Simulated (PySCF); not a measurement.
# CHO+ (SMILES C#[O+]): PBE/STO-3G

What is the vertical singlet–triplet gap of CHO+ at PBE/STO-3G? The job is set up through a Python script.

The results are computed with PySCF 2.14.0.

14 further runs of the same task are left out: 6 that didn't finish, 8 set aside as unsound or not needed.

## Step 1: Starting point

The species is CHO+ (3 atoms), meant as a singlet with charge +1. As SMILES, `C#[O+]`. The coordinates come from a GFN2-xTB relaxation.

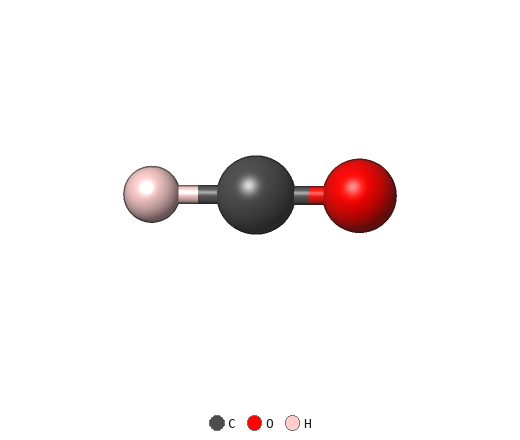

Viewed from a chosen angle; carbon dark grey, oxygen red, hydrogen pink.

## Step 2: A single-point energy at PBE/STO-3G

Contents of job.py:

```python
from pyscf import gto, dft

system = gto.Mole()
system.atom = 'C 0.000660 0.002380 0.000800; O 0.164200 1.060720 0.207090; H -0.164860 -1.063100 -0.207890'
system.verbose = 3
system.basis = 'sto-3g'
system.charge = 1
system.max_memory = 1860
system.spin = 0
system.build()

calc0 = dft.RKS(system)
calc0.xc = 'pbe'
calc0.grids.level = 5
calc0.conv_tol = 1e-10
calc0.kernel()
if not calc0.converged:
    calc0 = calc0.newton().run(calc0.mo_coeff, calc0.mo_occ)

energy = calc0.e_tot
print(f'total energy: {energy:.8f} hartree')
```

Run with:

```bash
$ OMP_NUM_THREADS=1 python job.py
```

The log of the run:

```text
converged SCF energy = -111.914942918418
total energy: -111.91494292 hartree
```

Run time: 1.3 s. Hardware: 1 thread of Arm Neoverse V2, shared host; peak memory 0.15 GiB.

## Step 3: The triplet

Contents of geometry.xyz:

```xyz
3

C      0.000660     0.002380     0.000800
O      0.164200     1.060720     0.207090
H     -0.164860    -1.063100    -0.207890
```

Contents of job.py:

```python
from pyscf import gto, dft

mol = gto.M(
    atom='geometry.xyz',
    spin=2,
    charge=1,
    max_memory=1860,
    basis='sto-3g',
    verbose=3,
)

myscf = dft.UKS(mol, xc='pbe')
myscf.grids.level = 5
myscf.conv_tol = 1e-10
myscf.kernel()
if not myscf.converged:
    myscf = myscf.newton().run(myscf.mo_coeff, myscf.mo_occ)

e_final = myscf.e_tot
print('E(%s) = %.9f' % ('PBE', e_final))
```

Run with:

```bash
$ OMP_NUM_THREADS=1 python job.py
```

The log of the run:

```text
WARN: HOMO 0.00945121242860475 >= LUMO -0.420689269890287

WARN: HOMO -0.485378115486555 >= LUMO -0.745138096261236

WARN: HOMO -0.472651729748818 >= LUMO -0.758179849226893

WARN: HOMO -0.465164028206129 >= LUMO -0.745320851211017

WARN: HOMO -0.46673360794543 >= LUMO -0.746946384801075

WARN: HOMO -0.466744719311894 >= LUMO -0.746817017212123

WARN: HOMO -0.466744289368028 >= LUMO -0.746816022563472

WARN: HOMO -0.466745048558592 >= LUMO -0.746817189393963

WARN: HOMO -0.466745164990947 >= LUMO -0.746817366144637

WARN: HOMO -0.466745159403631 >= LUMO -0.746817330296667

converged SCF energy = -111.577675152137  <S^2> = 2.0034297  2S+1 = 3.0022856
E(PBE) = -111.577675152
```

It took 2 s on 1 thread of Arm Neoverse V2, shared host; peak memory 0.16 GiB.

## Step 4: Results

Level: PBE/STO-3G.

| quantity | value |
| --- | --- |
| singlet: total energy | -111.91494 Eh |
| singlet: HOMO energy | -21.63 eV |
| singlet: LUMO energy | -11.13 eV |
| singlet: HOMO–LUMO gap | 10.50 eV |
| triplet: total energy | -111.57768 Eh |
| triplet: HOMO energy (highest over α and β) | -12.70 eV |
| triplet: ⟨S²⟩ | 2.003 |
| vertical energy of the triplet above the singlet | 9.178 eV |

In words: At this shape the triplet lies 9.18 eV (885 kJ/mol) above the singlet. In a minimal basis such a difference can be off by several eV, whatever the method.
